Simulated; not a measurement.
**Transmission past a defect: armchair graphene nanoribbon (N = 9, H2 edges), B and N in place of neighbours C and C**

What does the defect do to the conductance?

Main program and level: unnamed code; DFT PBE, plane waves, PAW; relaxation of a wire's period, in the first sound run; inputs show where later runs differ.

**1. The starting structure**

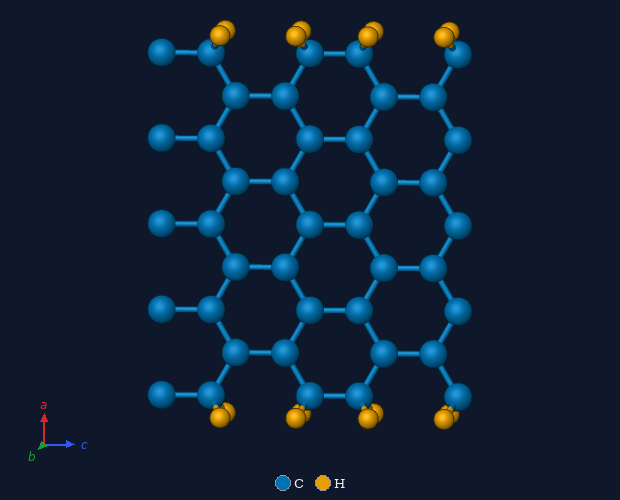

The cell as given, from the side, with the c axis across the page (carbon blue, hydrogen orange). 1×1×2 cells are drawn. Some periodic images of atoms are drawn too.

The cell holds 26 atoms: 18 C and 8 H. Its edges and angles: a = 17.981 Å, b = 8.760 Å, c = 4.260 Å, α = 90.0°, β = 90.0°, γ = 90.0°. Vacuum lies along a and b. The structure's axis is c.

**2. Relaxation of atoms and period**

Band widths follow the bond lengths, so the wire is relaxed first. The atoms and the third cell vector are free; the box across stays fixed as vacuum. A Fermi-Dirac smearing is set since the result may be a metal. The pressure printed is a third of the stress's trace over the whole box, vacuum included; only the stress along the axis is relaxed.

File input.yaml:

```yaml
crystal:
  lattice:
    - [17.981, 0.0, 0.0]
    - [0.0, 8.76, 0.0]
    - [0.0, 0.0, 4.26]
  atoms:
    - { symbol: C, position: [0.226437727, 0.5, 0.0] }
    - { symbol: C, position: [0.363221674, 0.5, 0.0] }
    - { symbol: C, position: [0.50000562, 0.5, 0.0] }
    - { symbol: C, position: [0.636789567, 0.5, 0.0] }
    - { symbol: C, position: [0.773573514, 0.5, 0.0] }
    - { symbol: C, position: [0.226437727, 0.5, 0.333333333] }
    - { symbol: C, position: [0.363221674, 0.5, 0.333333333] }
    - { symbol: C, position: [0.50000562, 0.5, 0.333333333] }
    - { symbol: C, position: [0.636789567, 0.5, 0.333333333] }
    - { symbol: C, position: [0.773573514, 0.5, 0.333333333] }
    - { symbol: H, position: [0.194649908, 0.600456621, 0.410798122] }
    - { symbol: H, position: [0.194649908, 0.399543379, 0.410798122] }
    - { symbol: H, position: [0.805361333, 0.600456621, 0.410798122] }
    - { symbol: H, position: [0.805361333, 0.399543379, 0.410798122] }
    - { symbol: C, position: [0.2948297, 0.5, 0.5] }
    - { symbol: C, position: [0.431613647, 0.5, 0.5] }
    - { symbol: C, position: [0.568397594, 0.5, 0.5] }
    - { symbol: C, position: [0.705181541, 0.5, 0.5] }
    - { symbol: C, position: [0.2948297, 0.5, 0.833333333] }
    - { symbol: C, position: [0.431613647, 0.5, 0.833333333] }
    - { symbol: C, position: [0.568397594, 0.5, 0.833333333] }
    - { symbol: C, position: [0.705181541, 0.5, 0.833333333] }
    - { symbol: H, position: [0.194649908, 0.600456621, 0.922535211] }
    - { symbol: H, position: [0.194649908, 0.399543379, 0.922535211] }
    - { symbol: H, position: [0.805361333, 0.600456621, 0.922535211] }
    - { symbol: H, position: [0.805361333, 0.399543379, 0.922535211] }
kpoints:
  mp_grid: { grid: [1, 1, 19] }
scf:
  occupations: { method: fermi_dirac, width: 0.05 }
hamiltonian:
  xc: pbe
relax:
  cell: { fix: [a, b, alpha, beta, gamma] }
  max_steps: 60
```

Launch:

```
> dft run input.yaml --threads 16 --pin off --max-ram 61440MiB --backend cuda --events-out ev --progress --plain --runs-dir out --max-vram 78GiB
```

Numbers of over 12 decimals in the logs are rounded to 6 here.

The program printed:

```text
Engine: dft, aarch64-unknown-linux-gnu
Pseudopotentials: kind: paw
Pseudopotential: C, paw, valence charge 4, recommended cutoff 420 eV (normal), C.paw
Pseudopotential: H, paw, valence charge 1, recommended cutoff 420 eV (normal), H.paw
Functional definition: PBE
  parameter kappa = 0.804
  parameter beta = 0.066725
  exchange = pbe_x(kappa = kappa, mu = beta*pi^2/3)
  correlation = pbe_c(beta = beta)
device memory: the entry about to start is reckoned to put 13.1 GiB on a device that reports 153.7 GiB free (of which the cap on the GPU budget leaves the run 78.0 GiB)
GPU FFT provider: cuFFT
GPU libraries: cuBLAS 13.8.1, cuFFT 12.4.0, cuSOLVER 12.3.2
GPU matrix products: emulated (plane waves: as basis.precision tells), large ones in fixed point in workspaces of 1.00 GiB
Crystal: 26 atoms, lattice volume = 671.008 Å³
Basis set: ecut = 420 eV, 13095 PW (Γ), exchange–correlation on 250×120×60 points (8 copies of the dense FFT grid, shifted against one another)
Bands: 66, of which v1, the nominal top of the filled ones, is band 40 counted from 1 (39 counted from 0)
Symmetry: 8 space group operations
Space group: Pmmm (ITA 47), of the structure as read, at distance tolerance 8.8e-5 Å
k-points: 10 of 19
Non-local potential: C, projectors of the file, l = 0: 2, l = 1: 2, l = 2: 1
Non-local potential: H, projectors of the file, l = 0: 2, l = 1: 1
PAW form: soft (Blöchl's): semilocal exchange-correlation on the pseudo side does not see the compensation charge
PAW one-centre angular grid: C, 110 points (default); XC on 64 Gauss nodes
PAW one-centre angular grid: H, 110 points (default); XC on 64 Gauss nodes
Initial density: superposition of atomic densities (neutral atoms: chi_scale 0, normalization atom), corrected by the library's trained network
Initial wavefunctions: pseudopotential atomic-orbital guess
GPU buffer pool allocated for 225000 grid points (all kernels)
GPU transforms: local potential and band sums: pruned to the plane-wave sphere, on 125×60×30
Functional: x = pbe(κ = 0.804, μ = 0.219515), c = pbe(β = 0.066725)
SCF iter   1: F=—  HF=-4643.516830 eV  |F-HF|=—  |Δ(HF+E_count)|=         —  Δρ=3.57e-3  dr2=3.14e-1  ethr=1.77e-3  ⟨swp⟩=8.5  Hψ=3739  notcnv=0  defer=142
preconditioner: auto → Resta (q_TF=auto, 1.914 Å⁻¹)  ε∞=1.8  [insulator: Δε(μ)=1.441 eV  Ē_g=14.404 eV  σ=0.050 eV  W_gap=1.00  n_scr=80 (ndim 8)  ℏωp=12.8 eV  f_vac=0.649  D(μ)=0.00/eV (n_scr^D=0)  ε∞_Penn≈1.8  vacuum switching on, ρ_ref=1.5e-2 e/Å³]
SCF iter   2: F=—  HF=-4643.420637 eV  |F-HF|=—  |Δ(HF+E_count)|=   9.62e-2  Δρ=2.33e-3  dr2=5.16e-2  ethr=3.92e-4  ⟨swp⟩=2.7  Hψ=1030  notcnv=0  defer=184
SCF iter   3: F=—  HF=-4643.414208 eV  |F-HF|=—  |Δ(HF+E_count)|=   6.43e-3  Δρ=1.16e-3  dr2=1.79e-2  ethr=6.45e-5  ⟨swp⟩=2.1  Hψ=828  notcnv=0  defer=184
SCF iter   4: F=—  HF=-4643.412991 eV  |F-HF|=—  |Δ(HF+E_count)|=   1.22e-3  Δρ=4.80e-4  dr2=3.04e-3  ethr=2.24e-5  ⟨swp⟩=2.0  Hψ=817  notcnv=0  defer=184
SCF iter   5: F=—  HF=-4643.413158 eV  |F-HF|=—  |Δ(HF+E_count)|=   1.67e-4  Δρ=1.35e-4  dr2=1.43e-4  ethr=3.80e-6  ⟨swp⟩=2.3  Hψ=972  notcnv=0  defer=185
SCF iter   6: F=—  HF=-4643.413164 eV  |F-HF|=—  |Δ(HF+E_count)|=   5.64e-6  Δρ=4.83e-5  dr2=1.52e-5  ethr=1.79e-7  ⟨swp⟩=2.0  Hψ=864  notcnv=0  defer=185
SCF iter   7: F=—  HF=-4643.412984 eV  |F-HF|=—  |Δ(HF+E_count)|=   1.80e-4  Δρ=1.45e-5  dr2=7.62e-7  ethr=1.90e-8  ⟨swp⟩=2.0  Hψ=886  notcnv=0  defer=185
SCF iter   8: F=-4643.412985 eV  HF=-4643.412985 eV  |F-HF|=1.60e-8  |Δ(HF+E_count)|=   1.15e-6  Δρ=3.77e-6  dr2=8.03e-8  ethr=1.25e-10  ⟨swp⟩=5.0  Hψ=2211  notcnv=0
SCF 1 converged in 8 iterations: F = -4643.412985 eV  dr2 = 8.03e-8
  greatest PAW one-centre occupation: 0.675 electrons in one spin orbital (limit 2), on the C atom at site 21 (counted from 0), in its partial waves of l = 0
relax step   1: F+E_penalty+E_count = -4643.41298521 eV  Δ(F+E_penalty+E_count) = +0.000e0 eV  max|allowed force component| = 2.651e0 eV/Å  Δτ_max = 0.0000 Å  P = +2.845 GPa  Ω = 671.008 Å³  fix = [a, b, alpha, beta, gamma]  reactions: a +4.127, b -0.122 GPa  (8 SCF iters, dr2 threshold 1.00e-7 eV, accepted)
device memory: the entry about to start is reckoned to put 13.0 GiB (of the 13.1 GiB reckoned in all, the device holds 0.1 GiB already) on a device that reports 153.5 GiB free (of which the cap on the GPU budget leaves the run 77.9 GiB)
GPU FFT provider: cuFFT
GPU libraries: cuBLAS 13.8.1, cuFFT 12.4.0, cuSOLVER 12.3.2
GPU matrix products: emulated (plane waves: as basis.precision tells), large ones in fixed point in workspaces of 1.00 GiB
Crystal: 26 atoms, lattice volume = 674.411 Å³
Basis set: ecut = 420 eV, 13151 PW (Γ), exchange–correlation on 250×120×60 points (8 copies of the dense FFT grid, shifted against one another)
Initial density: handed on by an earlier stage of this run
Initial wavefunctions: those handed on with the density
GPU buffer pool allocated for 225000 grid points (all kernels)
GPU transforms: local potential and band sums: pruned to the plane-wave sphere, on 125×60×30
iter 1 solved again at ethr=8.29e-4 eV; its pass at ethr=3.10e-3 eV (dr2=6.63e-1 eV) is discarded
SCF iter   1: F=—  HF=-4644.503791 eV  |F-HF|=—  |Δ(HF+E_count)|=         —  Δρ=1.08e-2  dr2=6.30e-1  ethr=8.29e-4  ⟨swp⟩=4.6  Hψ=2985  notcnv=0
preconditioner: auto → Resta (q_TF=auto, 1.912 Å⁻¹)  ε∞=1.9  [insulator: Δε(μ)=1.487 eV  Ē_g=13.846 eV  σ=0.050 eV  W_gap=1.00  n_scr=80 (ndim 8)  ℏωp=12.8 eV  f_vac=0.654  D(μ)=0.00/eV (n_scr^D=0)  ε∞_Penn≈1.9  vacuum switching on, ρ_ref=1.4e-2 e/Å³]
SCF iter   2: F=—  HF=-4644.342311 eV  |F-HF|=—  |Δ(HF+E_count)|=   1.61e-1  Δρ=3.89e-3  dr2=4.26e-2  ethr=7.88e-4  ⟨swp⟩=4.1  Hψ=1277  notcnv=0  defer=1
SCF iter   3: F=—  HF=-4644.342762 eV  |F-HF|=—  |Δ(HF+E_count)|=   4.51e-4  Δρ=1.47e-3  dr2=5.95e-3  ethr=5.32e-5  ⟨swp⟩=2.1  Hψ=1182  notcnv=0  defer=20
SCF iter   4: F=—  HF=-4644.343860 eV  |F-HF|=—  |Δ(HF+E_count)|=   1.10e-3  Δρ=2.64e-4  dr2=4.59e-4  ethr=7.44e-6  ⟨swp⟩=2.6  Hψ=1037  notcnv=0  defer=20
SCF iter   5: F=—  HF=-4644.343659 eV  |F-HF|=—  |Δ(HF+E_count)|=   2.01e-4  Δρ=8.38e-5  dr2=1.29e-4  ethr=5.74e-7  ⟨swp⟩=2.0  Hψ=863  notcnv=0  defer=20
SCF iter   6: F=—  HF=-4644.343641 eV  |F-HF|=—  |Δ(HF+E_count)|=   1.80e-5  Δρ=3.19e-5  dr2=1.33e-5  ethr=1.61e-7  ⟨swp⟩=2.0  Hψ=822  notcnv=0  defer=20
SCF iter   7: F=-4644.343640 eV  HF=-4644.343640 eV  |F-HF|=2.48e-7  |Δ(HF+E_count)|=   1.16e-6  Δρ=1.09e-5  dr2=6.07e-7  ethr=3.25e-9  ⟨swp⟩=5.0  Hψ=2047  notcnv=0
SCF 2 converged in 7 iterations: F = -4644.343640 eV  dr2 = 6.07e-7
[...]
GPU FFT provider: cuFFT
GPU libraries: cuBLAS 13.8.1, cuFFT 12.4.0, cuSOLVER 12.3.2
GPU matrix products: emulated (plane waves: as basis.precision tells), large ones in fixed point in workspaces of 1.00 GiB
Initial wavefunctions: pseudopotential atomic-orbital guess (no wavefunctions were taken with the density)
GPU buffer pool allocated for 225000 grid points (all kernels)
GPU transforms: local potential and band sums: pruned to the plane-wave sphere, on 125×60×30
iter 1 solved again at ethr=4.18e-7 eV; its pass at ethr=3.10e-3 eV (dr2=3.35e-4 eV) is discarded
SCF iter   1: F=—  HF=-4644.485941 eV  |F-HF|=—  |Δ(HF+E_count)|=         —  Δρ=5.89e-5  dr2=1.61e-6  ethr=4.18e-7  ⟨swp⟩=14.0  Hψ=8176  notcnv=0  defer=12
preconditioner: auto → Resta (q_TF=auto, 1.911 Å⁻¹)  ε∞=1.8  [insulator: Δε(μ)=1.465 eV  Ē_g=13.929 eV  σ=0.050 eV  W_gap=1.00  n_scr=80 (ndim 8)  ℏωp=12.8 eV  f_vac=0.654  D(μ)=0.00/eV (n_scr^D=0)  ε∞_Penn≈1.8  vacuum switching on, ρ_ref=1.4e-2 e/Å³]
SCF iter   2: F=—  HF=-4644.487015 eV  |F-HF|=—  |Δ(HF+E_count)|=   1.07e-3  Δρ=2.97e-5  dr2=3.84e-7  ethr=2.02e-9  ⟨swp⟩=3.1  Hψ=1311  notcnv=0  defer=11
SCF iter   3: F=—  HF=-4644.487612 eV  |F-HF|=—  |Δ(HF+E_count)|=   5.97e-4  Δρ=3.81e-6  dr2=3.48e-8  ethr=4.80e-10  ⟨swp⟩=3.0  Hψ=942  notcnv=0  defer=11
SCF iter   4: F=—  HF=-4644.487626 eV  |F-HF|=—  |Δ(HF+E_count)|=   1.39e-5  Δρ=6.67e-7  dr2=2.31e-9  ethr=4.35e-11  ⟨swp⟩=2.1  Hψ=880  notcnv=0  defer=11
SCF iter   5: F=—  HF=-4644.487626 eV  |F-HF|=—  |Δ(HF+E_count)|=   2.39e-7  Δρ=2.47e-7  dr2=1.63e-9  ethr=2.89e-12  ⟨swp⟩=2.5  Hψ=849  notcnv=0  defer=11
SCF iter   6: F=-4644.487626 eV  HF=-4644.487626 eV  |F-HF|=4.79e-9  |Δ(HF+E_count)|=   4.73e-9  Δρ=1.08e-7  dr2=2.13e-10  ethr=1.00e-12  ⟨swp⟩=22.3  Hψ=4883  notcnv=0
SCF 7 converged in 6 iterations: F = -4644.487626 eV  dr2 = 2.13e-10
relax step   7: F+E_penalty+E_count = -4644.48762633 eV  Δ(F+E_penalty+E_count) = -6.491e-3 eV  max|allowed force component| = 5.442e-3 eV/Å  Δτ_max = 0.0000 Å  P = +0.009 GPa  Ω = 677.496 Å³  fix = [a, b, alpha, beta, gamma]  reactions: a -0.001, b +0.004 GPa  stress off target by 2.47e-2 GPa on what of the cell is left free  SCF on the basis re-selected at this cell (its energy is not comparable with the rows above)  (6 SCF iters)
basis re-selected at this cell: Δ(F+E_penalty+E_count) = -6.491e-3 eV, ΔP = +0.017 GPa vs the last step (what re-selecting the basis moved, of the pressure what is left beyond the Pulay correction that the steps carried, after the strain that the cell walked since its last selection, with what the two solves' SCF thresholds leave and, on support functions, any second-order correction that the steps lacked; it is no m [...]
SCF converged after 6 iterations
Free energy (F): -4644.487626 eV
Harris-Foulkes:  -4644.487626 eV  (|F-HF|=4.79e-9)
Internal energy: -4644.487626 eV  (E = F + TS)
E sigma→0 (E₀):  -4644.487626 eV
Entropy (-TS):   -0.000000 eV (-0.000 meV/atom)
Fermi energy:    -0.645226 eV
--- Per-component energies (eV) ---
  E_band       = -772.503931
  E_kinetic    = 1748.348310
  E_local      = -15595.850234  (includes V_loc(G=0)·N_el)
  E_nonlocal   = 502.462204
  E_hartree    = 6931.908263
  E_xc         = -936.750710
  E_vxc        = -1163.437523  (∫ρ·V_xc dr)
  E_paw        = -1792.493318  (= ΣΔE_a)
  E_vpaw       = -127.832431  (= ΣTr[D̂ρ^β])
  E_aug_tail   = -0.010838  (compensation charges beyond the density's cutoff)
  E_ewald      = 4497.898696
  E_smearing   = -0.000000  (= −TS)
  E_closure    = -0.000000  (closes the sum)
  Σ components = -4644.487626   (vs F -4644.487626, Δ=0.00e0)
--- Forces (eV/Å), atoms counted from 1 ---
  atom   1  C     -0.00213101     0.00000000    -0.00021962
  atom   2  C     -0.00278349     0.00000000     0.00348629
  atom   3  C     -0.00000000     0.00000000     0.00204582
  atom   4  C      0.00278349    -0.00000000     0.00348629
  atom   5  C      0.00213101     0.00000000    -0.00021962
  atom   6  C     -0.00213101     0.00000000     0.00021962
  atom   7  C     -0.00278349    -0.00000000    -0.00348629
  atom   8  C      0.00000000     0.00000000    -0.00204582
  atom   9  C      0.00278349    -0.00000000    -0.00348629
  atom  10  C      0.00213101     0.00000000     0.00021962
  atom  11  H      0.00066380    -0.00063171     0.00024578
  atom  12  H      0.00066380     0.00063171     0.00024578
  atom  13  H     -0.00066380    -0.00063171     0.00024578
  atom  14  H     -0.00066380     0.00063171     0.00024578
  atom  15  C      0.00213660     0.00000000    -0.00030855
  atom  16  C      0.00183913     0.00000000     0.00544212
  atom  17  C     -0.00183913     0.00000000     0.00544212
  atom  18  C     -0.00213660    -0.00000000    -0.00030855
  atom  19  C      0.00213660     0.00000000     0.00030855
  atom  20  C      0.00183913     0.00000000    -0.00544212
  atom  21  C     -0.00183913     0.00000000    -0.00544212
  atom  22  C     -0.00213660     0.00000000     0.00030855
  atom  23  H      0.00066380    -0.00063171    -0.00024578
  atom  24  H      0.00066380     0.00063171    -0.00024578
  atom  25  H     -0.00066380    -0.00063171    -0.00024578
  atom  26  H     -0.00066380     0.00063171    -0.00024578
  max |Σ_I F_I| component: 1.19e-18 eV/Å
--- Stress (GPa, compression-positive) ---
       -0.001372       0.000000      -0.000000
       -0.000000       0.003565       0.000000
       -0.000000       0.000000       0.024673
  P = ⅓ Tr σ = 0.0090 GPa (0.090 kbar)
--- Band table (eV; the first three rows and the last of 10) ---
  k-point 0: bands = [... 36 lower, -3.2868, -2.7095, -1.6544, -1.3722, 0.0927, 0.1616, 0.8085, 1.2353, ... 22 higher]
  k-point 1: bands = [... 36 lower, -3.2725, -2.8158, -1.7945, -1.4310, 0.1436, 0.3119, 0.9373, 1.2566, ... 22 higher]
  k-point 2: bands = [... 36 lower, -3.2324, -3.0957, -2.1242, -1.5887, 0.2788, 0.6711, 1.2837, 1.3205, ... 22 higher]
  k-point 9: bands = [... 36 lower, -4.8774, -3.8972, -3.4504, -2.7699, 1.1098, 2.0647, 2.4052, 2.9235, ... 22 higher]
--- Relaxed structure (6 steps of the walk, 6 accepted, 1 SCFs on fresh bases) ---
  F+E_penalty+E_count = -4644.48762633 eV   max|allowed force component| = 5.442e-3 eV/Å   (the final SCF, on the basis selected at the relaxed cell)
  cell:  # Å, volume = 677.4958 Å³
    - [17.981, 0, 0]
    - [0, 8.76, 0]
    - [0, 0, 4.301190]
  atoms:
    - { symbol: C, position: [0.221076, 0.500000, -0.010900] }
    - { symbol: C, position: [0.362869, 0.500000, -0.00123069] }
    - { symbol: C, position: [0.500000, 0.500000, 0.00131548] }
    - { symbol: C, position: [0.637131, 0.500000, -0.00123069] }
    - { symbol: C, position: [0.778924, 0.500000, -0.010900] }
    - { symbol: C, position: [0.221076, 0.500000, 0.344233] }
    - { symbol: C, position: [0.362869, 0.500000, 0.334564] }
    - { symbol: C, position: [0.500000, 0.500000, 0.332018] }
    - { symbol: C, position: [0.637131, 0.500000, 0.334564] }
    - { symbol: C, position: [0.778924, 0.500000, 0.344233] }
    - { symbol: H, position: [0.189060, 0.599147, 0.427835] }
    - { symbol: H, position: [0.189060, 0.400853, 0.427835] }
    - { symbol: H, position: [0.810940, 0.599147, 0.427835] }
    - { symbol: H, position: [0.810940, 0.400853, 0.427835] }
    - { symbol: C, position: [0.295270, 0.500000, 0.505083] }
    - { symbol: C, position: [0.431258, 0.500000, 0.499915] }
    - { symbol: C, position: [0.568742, 0.500000, 0.499915] }
    - { symbol: C, position: [0.704730, 0.500000, 0.505083] }
    - { symbol: C, position: [0.295270, 0.500000, 0.828250] }
    - { symbol: C, position: [0.431258, 0.500000, 0.833418] }
    - { symbol: C, position: [0.568742, 0.500000, 0.833418] }
    - { symbol: C, position: [0.704730, 0.500000, 0.828250] }
    - { symbol: H, position: [0.189060, 0.599147, 0.905498] }
    - { symbol: H, position: [0.189060, 0.400853, 0.905498] }
    - { symbol: H, position: [0.810940, 0.599147, 0.905498] }
    - { symbol: H, position: [0.810940, 0.400853, 0.905498] }
```

The job ended after 3.4 s (1 × NVIDIA GB200 with 16 threads of Arm Neoverse V2, shared host; peak memory 1.2 GiB).

Relaxation path:

| step | energy less that of the first step (eV) | largest force component (eV/Å) | pressure (GPa) | volume (Å³) |
| --- | --- | --- | --- | --- |
| 1 | 0.0000 | 2.6509 | 2.84 | 671.01 |
| 2 | -0.9307 | 1.0584 | 0.94 | 674.41 |
| 3 | -1.0585 | 0.3157 | 0.12 | 676.73 |
| 4 | -1.0644 | 0.1456 | 0.23 | 676.41 |
| 5 | -1.0681 | 0.0155 | 0.00 | 677.47 |
| 6 | -1.0682 | 0.0061 | -0.01 | 677.50 |
| 7* | -1.0746 | 0.0054 | 0.01 | 677.50 |

Relaxation steps marked * repeat the geometry before them on a plane-wave basis chosen anew for their cell, so energy and pressure can jump there.

The run keeps the 8 symmetry operations that it works with, so distortions that break them were not tested.

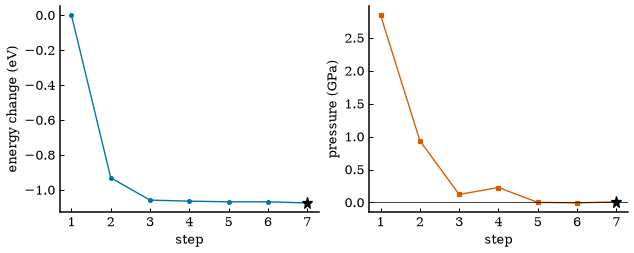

Energy and pressure along the relaxation. Stars mark steps on a basis chosen anew.

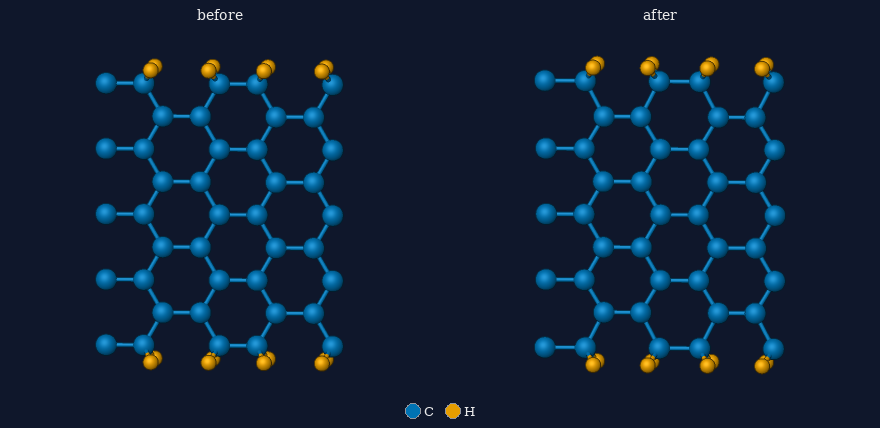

The structure before and after the relaxation, drawn at the same scale.

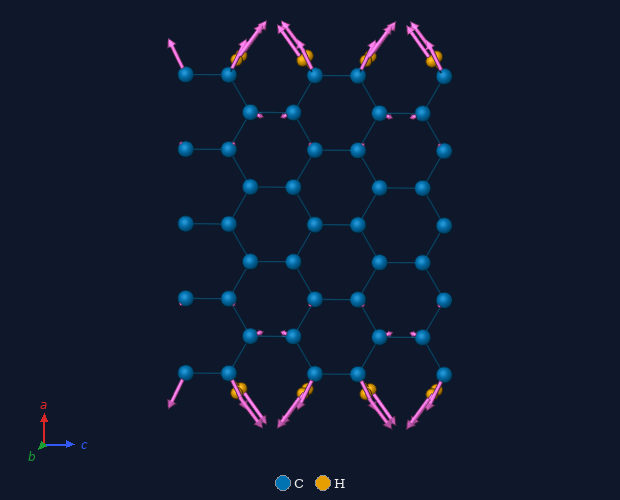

Displacements in the relaxation, exaggerated, measured against the changing cell; the longest in the cell stands for 0.12 Å. 1×1×2 cells are drawn. Some periodic images of atoms are drawn too.

| cell as run | before | after | change |
| --- | --- | --- | --- |
| c (Å) | 4.260 | 4.301 | +1.0 % |

The atoms that moved most (Å, along periodic axes as changes of fractional coordinates times the final cell, across vacuum about the mean position):

| atom | dx | dy | dz | length |
| --- | --- | --- | --- | --- |
| H24 | -0.100 | 0.011 | -0.073 | 0.125 |
| H23 | -0.100 | -0.011 | -0.073 | 0.125 |
| H11 | -0.100 | -0.011 | 0.073 | 0.125 |
| H12 | -0.100 | 0.011 | 0.073 | 0.125 |
| H25 | 0.100 | -0.011 | -0.073 | 0.125 |
| H26 | 0.100 | 0.011 | -0.073 | 0.125 |
| H13 | 0.100 | -0.011 | 0.073 | 0.125 |
| H14 | 0.100 | 0.011 | 0.073 | 0.125 |

This step gave:

- cell length along the wire: 4.301 Å

The cell's length comes to 4.301 Å with spin left out.

(Continued in part 2 of 4.)

[Logs are printed without paths, hosts, clocks, repeated set-up lines and the standing remarks that a program may print on its own settings, such as how far it seeks lower states.]

[Hosts, paths, dates, database ids (printed as entryN), source tags and the programs' standing remarks are cut or masked in the printed files.]
